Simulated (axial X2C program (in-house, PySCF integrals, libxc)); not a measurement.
**Run report: RaSe, relativistic diatomic calculation**

RaSe. The reference is closed-shell RaSe; the roots are vertical excitation energies. The distance is the PBE0 minimum at charge 0. Computed at this level: EOM-EE-CCSD, two-component X2C with atomic mean-field Coulomb and Gaunt terms, Ra dyall-acv3z, Se dyall-acv3z (cores contracted) (axial X2C program (in-house, PySCF integrals, libxc)).

The input:
```
{"zs": [88, 34], "q": 0, "bas": ["dyall-acv3z", "dyall-acv3z"], "r0": 2.8, "eom": "ee", "thr": -2.0, "nmax": 88}
```

The line is the task of a batch: nuclear charges, charge, bases, a first guess of the distance and further settings. This report covers the levels named above. The log is that of the reference distance 2.745 Å.

Hardware: 1 thread of Arm Neoverse N1, 24 GiB of memory available, shared host.

Launched within a batch (the task file carries these settings):
```bash
python <driver script> task.json out
```

The program's output:
```
two-component X2C + atomic mean field  HF
basis functions 313  fitting functions 1660  grid points 5805
iter        total energy     max residual
   1     -27413.575164165     6.74e+01
   2     -27415.299447964     6.21e+01
   3     -27416.688705111     5.31e+01
   4     -27417.765308424     4.17e+01
   5     -27419.455194716     9.40e+00
   6     -27419.764943167     6.55e+00
   7     -27419.873467648     1.86e+00
   8     -27419.914826991     9.15e-01
   9     -27419.928306712     7.97e-01
  10     -27419.933493735     1.83e-01
  11     -27419.935377690     3.72e-01
  12     -27419.936570719     2.15e-01
  13     -27419.937688821     1.43e-01
  14     -27419.938193416     1.10e-01
  15     -27419.938332426     2.23e-02
  16     -27419.938377611     2.86e-02
  17     -27419.938390617     1.44e-02
  18     -27419.938394130     1.82e-02
  19     -27419.938395151     2.70e-03
  20     -27419.938395540     3.03e-03
  21     -27419.938395764     3.04e-03
  22     -27419.938395899     2.30e-03
  23     -27419.938395952     9.68e-04
  24     -27419.938395977     7.81e-04
  25     -27419.938395987     2.79e-04
  26     -27419.938395991     1.54e-04
  27     -27419.938395992     6.50e-05
  28     -27419.938395992     5.56e-05
  29     -27419.938395992     1.88e-05
  30     -27419.938395992     5.89e-06
  31     -27419.938395992     4.51e-06
  32     -27419.938395992     8.89e-07
converged
one-electron -38518.49551705  Coulomb 11076.85950061  exact exchange -528.17961838  xc functional 0.00000000  nuclear repulsion 576.79352097  atomic mean-field constant -26.91628215
correlated 16  virtual 380  natural virtual 88  E(MP2) -0.347448343  MP2 remainder -0.070917309
iter   CCSD correlation   residual
   1     -0.284091290   1.63e-01
   2     -0.289863557   1.03e-01
   3     -0.293320758   3.46e-02
   4     -0.293608215   1.84e-02
   5     -0.293568470   1.04e-02
   6     -0.293599300   5.63e-03
   7     -0.293624201   3.00e-03
   8     -0.293619184   1.35e-03
   9     -0.293632059   6.01e-04
  10     -0.293626971   3.08e-04
  11     -0.293628965   1.66e-04
  12     -0.293628924   9.14e-05
  13     -0.293628765   4.80e-05
  14     -0.293628819   3.08e-05
  15     -0.293628798   2.09e-05
  16     -0.293628726   1.25e-05
  17     -0.293628729   6.49e-06
(T) -0.011848231593359794  T1 0.0431  D1 0.1074  max T2 0.035
EOM-EE-CCSD roots
2*Omega      energy/Eh   energy/eV  one-particle weight
    0       0.05258239      1.4308      0.935
    0       0.05951442      1.6195      0.920
    0       0.06135807      1.6696      0.922
    0       0.07106997      1.9339      0.904
    0       0.10998894      2.9930      0.917  not converged
    2       0.05262710      1.4321      0.932
    2       0.05365245      1.4600      0.923
    2       0.06269602      1.7060      0.917
    2       0.11008321      2.9955      0.914
    4       0.05225622      1.4220      0.923
    4       0.11028205      3.0009      0.913
    4       0.11699752      3.1837      0.918
    6       0.11712857      3.1872      0.915
```

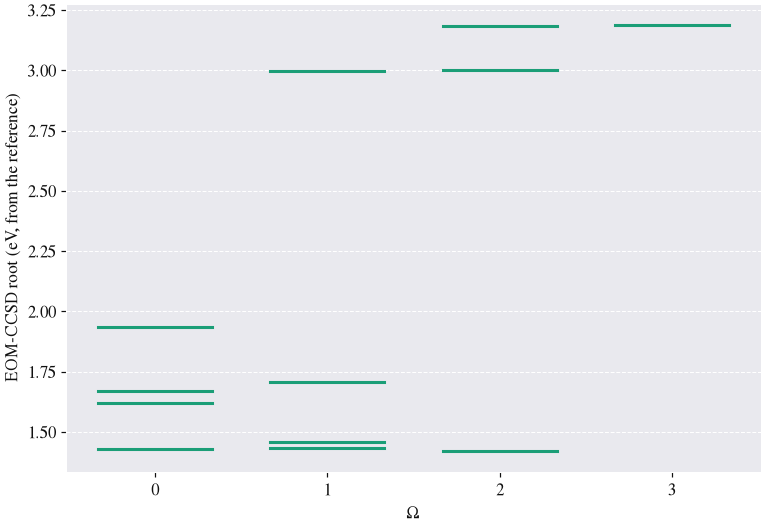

*EOM-CCSD roots by Ω at 2.75 Å.*

The lowest has Ω = 2 and lies at 1.422 eV, with one-particle weight 0.92.

Key numbers:

| quantity | value |
| --- | --- |
| outcome | converged |
| HF energy of the reference RaSe | −27419.93840 hartree |
| MP2 energy of the reference RaSe | −27420.28584 hartree |
| CCSD energy of the reference RaSe (with the MP2 share of the virtual spinors left out of the coupled-cluster step) | −27420.30294 hartree |
| CCSD(T) energy of the reference RaSe | −27420.31479 hartree |
| T1 diagnostic (spinor form; for a closed shell √2 times the usual value) | 0.043 |
| wall time | 2.2 min |
| peak memory | 1.1 GiB |

Notes:

Caveats: some roots did not converge.
